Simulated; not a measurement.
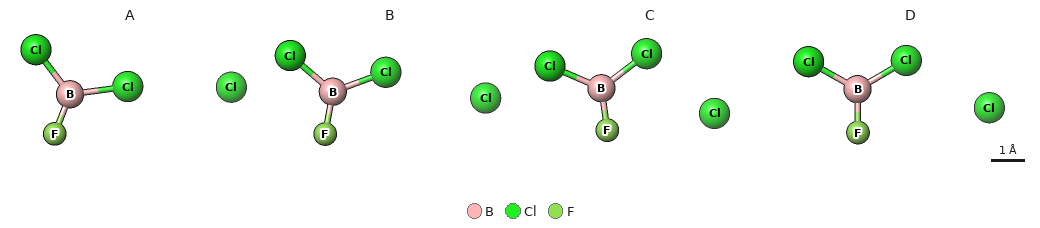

4 geometries from one relaxation of BCl3F (multiplicity 2), in shuffled order. A ball-and-stick model, seen face on.

The run was meant to prepare an end point of a later path (reaction) calculation, from a guessed geometry; whether the relaxed structure still is that end point isn't judged here.

Computed with UKS PBE-D4/6-31G* in the program. Set-up: collinear spin; force threshold 0.03 eV/Å; at most 50 steps.

### Put them in the order of the run, from the start to the converged end.

A, B, D, C. They are steps 0, 3, 6, 10, at +24.9 kJ/mol, +15.4 kJ/mol, +6.80 kJ/mol relative to the last. The largest move after the best rigid fit is that of a Cl atom, 1.41 Å. By element the largest moves are Cl 1.41 Å, F 1.02 Å, B 0.40 Å. Some distances before and after: Cl–Cl 3.236 → 2.817 Å, B–Cl 1.820 → 1.774 Å. The energy falls by 24.9 kJ/mol in 10 geometry steps. The largest force component goes from 1.1 to 0.0039 eV/Å. The run took 23 s on 4 threads of Arm Neoverse V2 (shared host), peak memory 0.19 GiB.

Limits of the set-up: the start holds two separate molecules, 3.2 Å apart at their closest, whose relative position is a soft coordinate.
